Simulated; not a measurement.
## Pt(111) / 1 layer Ti(0001) / Pt(111): resistance against film thickness

Wanted: interface resistance and thickness dependence for Pt(111) / 1 layer Ti(0001) / Pt(111).

Main program and level: unnamed code; plane-wave DFT, PBE, PAW files; ballistic transport by layer matching (Landauer), zero bias; PAW set soft_1.

**1. Set-up**

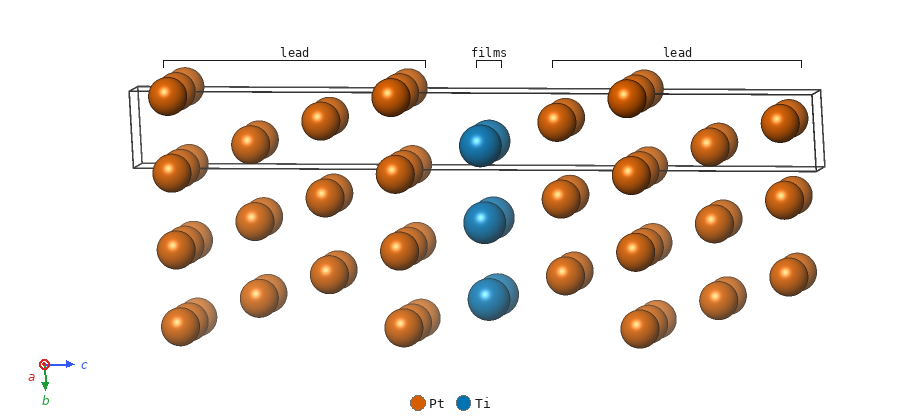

The cell as given, from the side, with the c axis across the page (platinum orange, titanium blue). 2×3×1 cells are drawn. Some periodic images of atoms are drawn too.

The cell holds 9 atoms: 8 Pt and 1 Ti. Cell: a = 2.773 Å, b = 2.773 Å, c = 20.765 Å, α = 90.0°, β = 90.0°, γ = 120.0°. It derives from Pt and Ti. Regions: lead, 8 atoms (8 Pt); films, 1 atom (1 Ti). The structure is stacked along c, and the current runs across the ab planes.

As a file:

```cif
data_structure
_symmetry_space_group_name_H-M 'P 1'
_symmetry_Int_Tables_number 1
_cell_length_a 2.7731
_cell_length_b 2.7731
_cell_length_c 20.7654
_cell_angle_alpha 90.000
_cell_angle_beta 90.000
_cell_angle_gamma 120.000
_cell_volume 138.30
loop_
_atom_site_label
_atom_site_type_symbol
_atom_site_fract_x
_atom_site_fract_y
_atom_site_fract_z
_atom_site_occupancy
Pt1 Pt 0.00000 0.00000 0.05452 1
Pt2 Pt 0.33333 0.66667 0.16356 1
Pt3 Pt 0.66667 0.33333 0.27260 1
Pt4 Pt 0.00000 0.00000 0.38164 1
Ti5 Ti 0.33333 0.66667 0.50000 1
Pt6 Pt 0.66667 0.33333 0.61836 1
Pt7 Pt 0.00000 0.00000 0.72740 1
Pt8 Pt 0.33333 0.66667 0.83644 1
Pt9 Pt 0.66667 0.33333 0.94548 1
```

**2. With 1 layer**

The film is laid into the lead at the lead's in-plane lattice, and the cell closes on the lead's own image. The mesh across the current, 30×30, is finer than the density's, because channels open and close sharply across the zone. Energies from -1 to 1 eV in steps of 0.036 eV cover the slope of the Fermi function at 300 K, so the program can form a conductance.

input.yaml

```yaml
crystal:
  lattice:
    - [2.7731313745, 0.0, 0.0]
    - [-1.3865656872, 2.4016022183, 0.0]
    - [0.0, 0.0, 20.765419384]
  atoms:
    - { symbol: Pt, position: [0.0, 0.0, 0.0545197822] }
    - { symbol: Pt, position: [0.3333333333, 0.6666666667, 0.1635593467] }
    - { symbol: Pt, position: [0.6666666667, 0.3333333333, 0.2725989112] }
    - { symbol: Pt, position: [0.0, 0.0, 0.3816384757] }
    - { symbol: Ti, position: [0.3333333333, 0.6666666667, 0.5] }
    - { symbol: Pt, position: [0.6666666667, 0.3333333333, 0.6183615243] }
    - { symbol: Pt, position: [0.0, 0.0, 0.7274010888] }
    - { symbol: Pt, position: [0.3333333333, 0.6666666667, 0.8364406533] }
    - { symbol: Pt, position: [0.6666666667, 0.3333333333, 0.9454802178] }
kpoints:
  mp_grid: { grid: [15, 15, 2] }
hamiltonian:
  xc: pbe
  pseudopotentials: { kind: paw, paw: { folder: soft_1 } }
scf:
  occupations: { method: fermi_dirac, width: 0.1 }
output:
  transmission: { leads: [[0, 1]], kmesh: [30, 30], e_range: [-1.0, 1.0], de: 0.036 }
  write_potential: true
  write_density: true
  volumetric_format: npy
  elf: true
```

On the command line:

```
> dft run input.yaml --threads 4 --pin off --max-ram 8192MiB --backend cpu --events-out ev --progress --plain --runs-dir out
```

Numbers of over 12 decimals in the logs are rounded to 6 here.

The program printed:

```text
Engine: dft, aarch64-unknown-linux-gnu
Pseudopotentials: kind: paw
Pseudopotential: Pt, paw, valence charge 18, recommended cutoff 420 eV (normal), soft_1/Pt.paw
Pseudopotential: Ti, paw, valence charge 12, recommended cutoff 420 eV (normal), soft_1/Ti.paw
Functional definition: PBE
  parameter kappa = 0.804
  parameter beta = 0.066725
  exchange = pbe_x(kappa = kappa, mu = beta*pi^2/3)
  correlation = pbe_c(beta = beta)
Crystal: 9 atoms, lattice volume = 138.297 Å³
Basis set: ecut = 420 eV, 2745 PW (Γ)
Bands: 94, of which v1, the nominal top of the filled ones, is band 78 counted from 1 (77 counted from 0)
Symmetry: 12 space group operations
Space group: P-3m1 (ITA 164), of the structure as read, at distance tolerance 5.2e-5 Å
k-points: 54 of 450
Non-local potential: Pt, projectors of the file, l = 0: 3, l = 1: 2, l = 2: 2, l = 3: 1
Non-local potential: Ti, projectors of the file, l = 0: 3, l = 1: 2, l = 2: 3, l = 3: 1
PAW form: soft (Blöchl's): semilocal exchange-correlation on the pseudo side does not see the compensation charge
PAW one-centre angular grid: Pt, 590 points (default); XC on 64 Gauss nodes
PAW one-centre angular grid: Ti, 590 points (default); XC on 64 Gauss nodes
Initial density: superposition of atomic densities (chi_scale 0.1, normalization cell, long waves of neutral atoms (reshape's long-wave potential 7.52 eV rms, cloud 2.96 Å wide))
Initial wavefunctions: pseudopotential atomic-orbital guess
Functional: x = pbe(κ = 0.804, μ = 0.219515), c = pbe(β = 0.066725)
SCF iter   1: F=—  HF=-102743.836675 eV  |F-HF|=—  |Δ(HF+E_count)|=         —  Δρ=3.98e-1  dr2=2.09e3  ethr=3.10e-3  ⟨swp⟩=5.6  Hψ=15967  notcnv=0  defer=58
preconditioner: auto → Kerker (q_TF=auto, 2.784 Å⁻¹)  [metal: Δε(μ)=0.003 eV  Ē_g=7.008 eV  σ=0.100 eV  W_gap=0.01  n_scr=60 (ndim 8)  ℏωp=28.9 eV  f_vac=0.000  D(μ)=8.10/eV (n_scr^D=98)]
SCF iter   2: F=—  HF=-102705.467511 eV  |F-HF|=—  |Δ(HF+E_count)|=    3.84e1  Δρ=1.28e-1  dr2=2.94e1  ethr=3.10e-3  ⟨swp⟩=4.2  Hψ=12869  notcnv=0  defer=120
SCF iter   3: F=—  HF=-102701.237993 eV  |F-HF|=—  |Δ(HF+E_count)|=    4.23e0  Δρ=7.31e-2  dr2=1.15e1  ethr=3.10e-3  ⟨swp⟩=2.9  Hψ=10475  notcnv=0  defer=189
SCF iter   4: F=—  HF=-102699.273784 eV  |F-HF|=—  |Δ(HF+E_count)|=    1.96e0  Δρ=5.56e-2  dr2=4.35e1  ethr=3.10e-3  ⟨swp⟩=3.9  Hψ=11615  notcnv=0  defer=192  recentre
SCF iter   5: F=—  HF=-102698.888039 eV  |F-HF|=—  |Δ(HF+E_count)|=   3.86e-1  Δρ=2.89e-2  dr2=7.78e0  ethr=3.10e-3  ⟨swp⟩=2.6  Hψ=9408  notcnv=0  defer=151
SCF iter   6: F=—  HF=-102698.693767 eV  |F-HF|=—  |Δ(HF+E_count)|=   1.94e-1  Δρ=5.49e-3  dr2=7.06e-2  ethr=3.10e-3  ⟨swp⟩=2.1  Hψ=5785  notcnv=0  defer=141
SCF iter   7: F=—  HF=-102698.677967 eV  |F-HF|=—  |Δ(HF+E_count)|=   1.58e-2  Δρ=8.66e-4  dr2=8.36e-3  ethr=4.53e-5  ⟨swp⟩=2.1  Hψ=9797  notcnv=0  defer=136
SCF iter   8: F=—  HF=-102698.677780 eV  |F-HF|=—  |Δ(HF+E_count)|=   1.87e-4  Δρ=1.31e-3  dr2=2.36e-2  ethr=5.36e-6  ⟨swp⟩=2.0  Hψ=8032  notcnv=0  defer=136  recentre
SCF iter   9: F=—  HF=-102698.677439 eV  |F-HF|=—  |Δ(HF+E_count)|=   3.41e-4  Δρ=4.38e-4  dr2=3.09e-3  ethr=5.36e-6  ⟨swp⟩=1.0  Hψ=4927  notcnv=0  defer=136
SCF iter  10: F=—  HF=-102698.677400 eV  |F-HF|=—  |Δ(HF+E_count)|=   3.84e-5  Δρ=1.49e-4  dr2=3.04e-4  ethr=1.98e-6  ⟨swp⟩=1.0  Hψ=4927  notcnv=0  defer=136
SCF iter  11: F=—  HF=-102698.677393 eV  |F-HF|=—  |Δ(HF+E_count)|=   7.04e-6  Δρ=4.88e-6  dr2=2.10e-7  ethr=1.95e-7  ⟨swp⟩=1.0  Hψ=4928  notcnv=0  defer=136
SCF iter  12: F=—  HF=-102698.677409 eV  |F-HF|=—  |Δ(HF+E_count)|=   1.61e-5  Δρ=1.54e-6  dr2=2.27e-8  ethr=6.41e-11  ⟨swp⟩=9.1  Hψ=14874  notcnv=0
SCF iter  13: F=-102698.677409 eV  HF=-102698.677409 eV  |F-HF|=2.15e-9  |Δ(HF+E_count)|=  2.91e-10  Δρ=4.17e-7  dr2=2.26e-9  ethr=1.45e-11  ⟨swp⟩=1.0  Hψ=10356  notcnv=0
SCF 1 converged in 13 iterations: F = -102698.677409 eV  dr2 = 2.26e-9
  greatest PAW one-centre occupation: 1.000 electrons in one spin orbital (limit 2), on the Pt atom at site 8 (counted from 0), in its partial waves of l = 0
transmission: 337 of 3367 steps passed
transmission: 674 of 3367 steps passed
[...]
transmission: 3367 of 3367 steps passed
SCF converged after 13 iterations
Free energy (F): -102698.677409 eV
Harris-Foulkes:  -102698.677409 eV  (|F-HF|=2.15e-9)
Internal energy: -102698.262956 eV  (E = F + TS)
E sigma→0 (E₀):  -102698.470183 eV
Entropy (-TS):   -0.414454 eV (-46.050 meV/atom)
Fermi energy:    22.069520 eV
--- Per-component energies (eV) ---
  E_band       = -1274.197277
  E_kinetic    = 5058.340016
  E_local      = -15318.380424  (includes V_loc(G=0)·N_el)
  E_nonlocal   = 1690.537143
  E_hartree    = 6164.332394
  E_xc         = -1976.849216
  E_vxc        = -2319.399289  (∫ρ·V_xc dr)
  E_paw        = -76912.920113  (= ΣΔE_a)
  E_vpaw       = -2713.971365  (= ΣTr[D̂ρ^β])
  E_aug_tail   = 0.008914  (compensation charges beyond the density's cutoff)
  E_ewald      = -21403.331672
  E_smearing   = -0.414454  (= −TS)
  E_closure    = 0.000000  (closes the sum)
  Σ components = -102698.677409   (vs F -102698.677409, Δ=0.00e0)
--- Band table (eV; the first three rows and the last of 54) ---
  k-point 0: bands = [... 74 lower, 20.4948, 20.6364, 20.7884, 20.7884, 21.0158, 21.2799, 21.2799, 21.5094, ... 12 higher]
  k-point 1: bands = [... 74 lower, 20.4582, 20.4582, 20.8335, 20.8335, 21.2327, 21.2327, 21.2547, 21.5654, ... 12 higher]
  k-point 2: bands = [... 74 lower, 20.4344, 20.5538, 20.6758, 20.8548, 20.8901, 21.2366, 21.2627, 21.7146, ... 12 higher]
  k-point 53: bands = [... 74 lower, 21.7996, 21.8286, 22.5362, 22.5362, 22.9402, 22.9402, 24.4087, 26.5722, ... 12 higher]
--- Transmission ---
  basis      : 61 plane waves across, 37 finite elements along
  points     : 91, standing for a mesh of 30 x 30
  filling    : by the input's occupations and mesh, since the crystals that have channels conduct as metals do. If one of these is a semiconductor, that mesh has misplaced its level
  energies   : 56 from -1.000000 to 0.980000 eV about the Fermi level, 0.036000 eV apart; the leads are filled to 0.000000 eV, and channels, transmission and decay are at 0.008000 eV
  crystal 0  : Pt1, at the sites [0, 1], period 2.2643 Å, over 18.11 Å; its Hamiltonian steps by up to 16.3 meV
    offset         : up to 0.0000 Å between an atom of the period and one for which it stands
    filled         : 17.7 meV over the level at which it is neutral
    channels       : 1.732222e0 a spin
    conductance    : 2.0014e15 S/m² at 300 K; may be off by some 0.0 % by where its bands' edges are placed, 2.8 % from the k-mesh, 2.7 % from the distance to neutral
    slowest decay  : 0.0683 /Å at (0.3333, 0.3000)
  junction   : crystal 0 to crystal 0, 0.70 to 19.20 Å
    transmission   : 3.680160e-1 a spin
    conductance    : 4.3536e14 S/m² at 300 K (4.1891e14 on every other point, 4.3501e14 on every other energy)
    error estimate : 0.1 % from the energy spacing and 4.1 % from band edges of the leads and from resonances (wavevectors taken as independent; lower de), 6.6 % from the k-mesh, 9.0 % from the steps of its leads' Hamiltonians or their offsets (lay more layers), 0.9 % from the distance to neutral
    resistance     : 1.7973e-3 Ω µm² beyond half of each lead's own
```

It took 2.2 min on 4 threads of Arm Neoverse V2, shared host; peak memory 0.84 GiB.

In the SCF lines HF is the Harris–Foulkes energy and dr2 the Hartree energy of the density residual, in eV; the loop may stop once dr2 is under the threshold and the program's other checks hold. Hψ counts applications of the Hamiltonian.

Numbers from this step:

* free energy: -102698.6774 eV
* energy at zero smearing: -102698.4702 eV
* Fermi energy: 22.07 eV
* cell area: 6.660 Å²
* step of the lead's potential: 16.3 meV
* ballistic conductance of the lead: 2.00e15 S/m²
* estimated errors of the lead's conductance: 0, 2.8, 2.7 % (band edges, k-mesh, distance from neutral)
* lead conductance per cell: 1.720 G₀
* conductance of the junction: 4.35e14 S/m²
* junction conductance per cell: 0.3742 G₀
* estimated errors of the junction's conductance: 0.1, 4.1, 6.6, 9, 0.9 % (energy step, band edges, k-mesh, leads' steps, distance from neutral)
* area resistance that the stack adds (contact term taken off, spin by spin): 1.797 fΩ m²

Per spin. The transmission, zone mean by energy, zero at the Fermi level:

```
energy (eV)  transmission, zone mean
     -1.000                    0.441
     -0.928                    0.501
     -0.892                    0.488
     -0.784                    0.479
     -0.712                    0.486
     -0.640                    0.456
     -0.532                    0.448
     -0.424                    0.426
     -0.316                    0.408
     -0.172                    0.394
     -0.064                    0.392
      0.008                    0.368
      0.044                    0.372
      0.152                    0.359
      0.296                    0.299
      0.404                    0.301
      0.512                    0.332
      0.620                    0.365
      0.764                    0.401
      0.836                    0.414
      0.872                    0.404
      0.980                    0.398
```

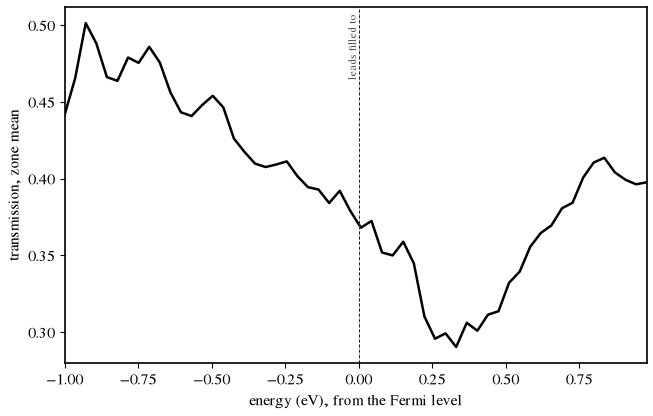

Transmission, zone mean against energy.

Per spin. Table of open channels, zone mean, lead by energy, zero at the Fermi level:

```
energy (eV)  open channels, zone mean, lead
     -1.000                            1.59
     -0.784                             1.6
     -0.604                            1.67
     -0.388                            1.73
     -0.208                            2.05
      0.008                            1.73
      0.188                            1.22
      0.404                           0.883
      0.584                           0.643
      0.800                           0.737
```

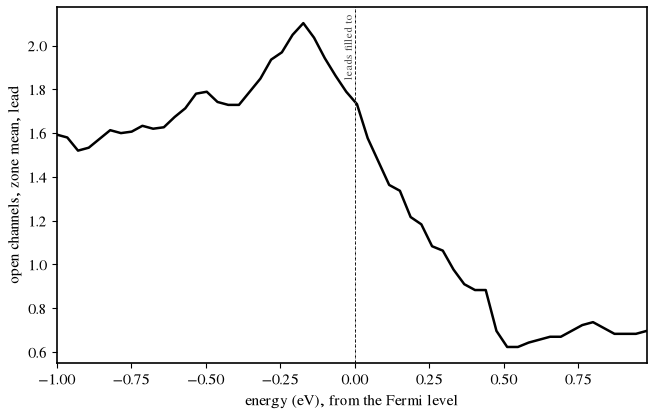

Open channels, zone mean, lead, plotted against energy.

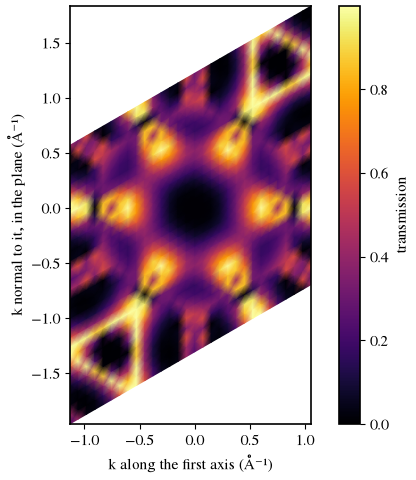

Transmission over k1 and k2. At 0.0080 eV from the Fermi level.

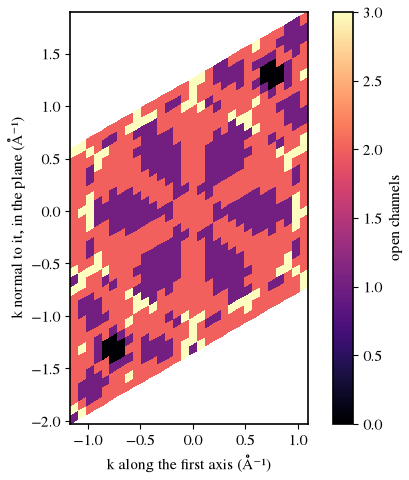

Open channels over k1 and k2. At 0.0080 eV from the Fermi level.

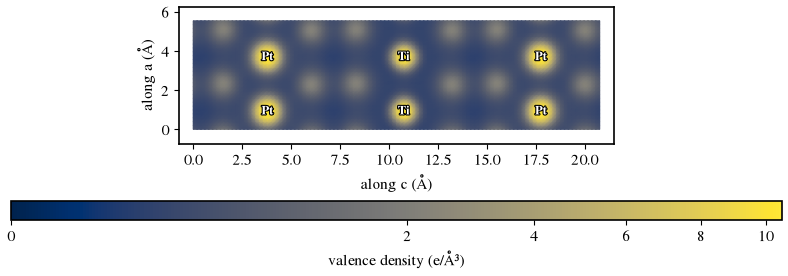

Valence density in the ca plane at fractional y = 0.667, with atoms of Pt and Ti within 0.2 Å of it. It is the smooth field of the valence electrons, not physical close to the nuclei. The colour scale is stretched toward low values.

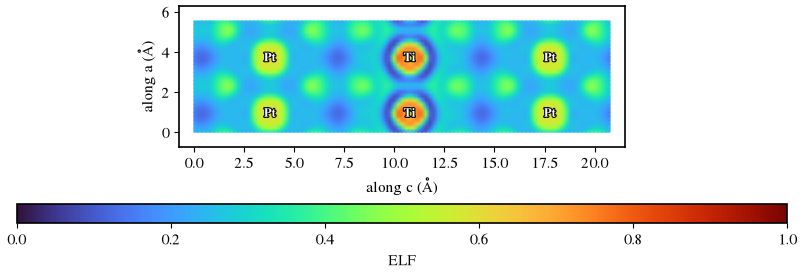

ELF in the ca plane at fractional y = 0.667, with atoms of Pt and Ti within 0.2 Å of it. It is the smooth field of the valence electrons, not physical close to the nuclei.

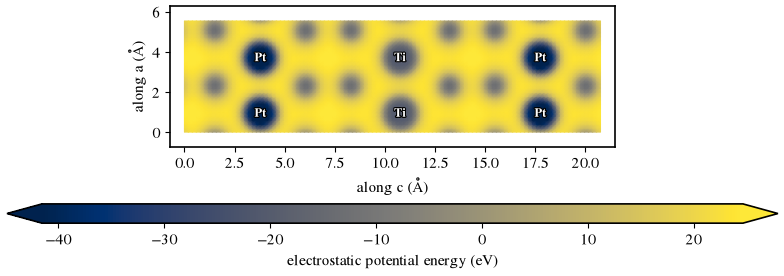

Electrostatic potential energy in the ca plane at fractional y = 0.667, with atoms of Pt and Ti within 0.2 Å of it. With pseudopotentials it is smooth inside the atoms' cores, unlike the true potential.

The lead's potential steps by 16 meV from period to period, small in itself. The program estimates the junction's conductance to 6.6 % from the k-mesh, 0.9 % from the leads' distance from neutral and 9 % from their steps.

By hand: 1/G − 1/G_lead = 1/0.4354 − 1/2.001 = 1.80 fΩ m² with G in 10¹⁵ S/m².

**3. With 3 layers, k-mesh 15×15×1, film layers 3**

The stack now holds 3 film layers; the k-mesh follows the cell, and the energies span -0.27 to 0.27 eV.

System of this step: Pt(111) / 3 layers Ti(0001) / Pt(111). The cell holds 11 atoms: 8 Pt and 3 Ti. Its edges and angles: a = 2.773 Å, b = 2.773 Å, c = 26.068 Å, α = 90.0°, β = 90.0°, γ = 120.0°. It derives from Pt and Ti. Regions: lead, 8 atoms (8 Pt); films, 3 atoms (3 Ti). The structure is stacked along c, and the current runs across the ab planes.

input.yaml

```yaml
crystal:
  lattice:
    - [2.7731313745, 0.0, 0.0]
    - [-1.3865656872, 2.4016022183, 0.0]
    - [0.0, 0.0, 26.0682215806]
  atoms:
    - { symbol: Pt, position: [0.0, 0.0, 0.0434293586] }
    - { symbol: Pt, position: [0.3333333333, 0.6666666667, 0.1302880758] }
    - { symbol: Pt, position: [0.6666666667, 0.3333333333, 0.217146793] }
    - { symbol: Pt, position: [0.0, 0.0, 0.3040055101] }
    - { symbol: Ti, position: [0.3333333333, 0.6666666667, 0.3982899125] }
    - { symbol: Ti, position: [0.6666666667, 0.3333333333, 0.5] }
    - { symbol: Ti, position: [0.3333333333, 0.6666666667, 0.6017100875] }
    - { symbol: Pt, position: [0.6666666667, 0.3333333333, 0.6959944899] }
    - { symbol: Pt, position: [0.0, 0.0, 0.782853207] }
    - { symbol: Pt, position: [0.3333333333, 0.6666666667, 0.8697119242] }
    - { symbol: Pt, position: [0.6666666667, 0.3333333333, 0.9565706414] }
kpoints:
  mp_grid: { grid: [15, 15, 1] }
hamiltonian:
  xc: pbe
  pseudopotentials: { kind: paw, paw: { folder: soft_1 } }
scf:
  occupations: { method: fermi_dirac, width: 0.1 }
output:
  transmission:
    leads: [[0, 1]]
    kmesh: [30, 30]
    e_range: [-0.27, 0.27]
    de: 0.036
  write_potential: true
  write_density: true
  volumetric_format: npy
```

The program printed:

```text
[...]
Crystal: 11 atoms, lattice volume = 173.613 Å³
Basis set: ecut = 420 eV, 3411 PW (Γ)
Bands: 108, of which v1, the nominal top of the filled ones, is band 90 counted from 1 (89 counted from 0)
Symmetry: 6 space group operations
[...]
k-points: 27 of 225 (time reversal used)
[...]
--- Transmission ---
  basis      : 61 plane waves across, 42 finite elements along
  points     : 91, standing for a mesh of 30 x 30
[...]
filled         : 17.7 meV over the level at which it is neutral
    channels       : 1.652222e0 a spin
[...]
slowest decay  : 0.0363 /Å at (0.3667, 0.2667)
  junction   : crystal 0 to crystal 0, 0.70 to 24.50 Å
    transmission   : 1.621070e-1 a spin
[...]
resistance     : 4.6478e-3 Ω µm² beyond half of each lead's own
[key lines of the parts left out:]
SCF converged after 13 iterations
Free energy (F): -107697.763797 eV
Fermi energy:    20.191375 eV
```

It took 1.9 min on 4 threads; peak memory 0.87 GiB; 5.5 min of CPU time.

Numbers from this step:

```yaml
free_energy: -107697.7638 eV
energy_at_zero_smearing: -107697.5047 eV
fermi_energy: 20.19 eV
step_of_the_lead_s_potential: 16.8 meV
lead_conductance_per_cell: 1.721 G₀
conductance_of_the_junction: 1.94e14 S/m²
junction_conductance_per_cell: 0.1670 G₀
estimated_errors_of_the_junction_s_conductance: 1, 2.4, 11.8, 37.2, 4.5 % (energy step, band edges, k-mesh, leads' steps, distance from neutral)
area_resistance_that_the_stack_adds_contact_term_taken_off_spin_by_spin: 4.648 fΩ m²
```

Per spin. The transmission, zone mean by energy, zero at the Fermi level:

```
energy (eV)  transmission, zone mean
     -0.270                    0.306
     -0.234                    0.280
     -0.198                    0.248
     -0.162                    0.242
     -0.126                    0.206
     -0.090                    0.185
     -0.054                    0.192
     -0.018                    0.185
      0.018                    0.162
      0.054                    0.143
      0.090                    0.109
      0.126                    0.141
      0.162                    0.181
      0.198                    0.179
      0.234                    0.183
      0.270                    0.204
```

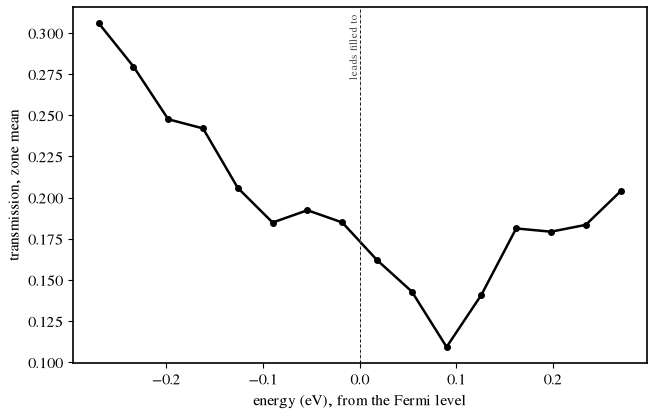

Transmission, zone mean, plotted against energy.

The conductance of the junction is 1.9e14 S/m², 55 % under the 4.4e14 S/m² of the last finished run.

[end of part 1 of 2]

[Logs are printed without paths, hosts, clocks, repeated set-up lines and the standing remarks that a program may print on its own settings, such as how far it seeks lower states.]

[Hosts, paths, dates, database ids (printed as entryN), source tags and the programs' standing remarks are cut or masked in the printed files.]
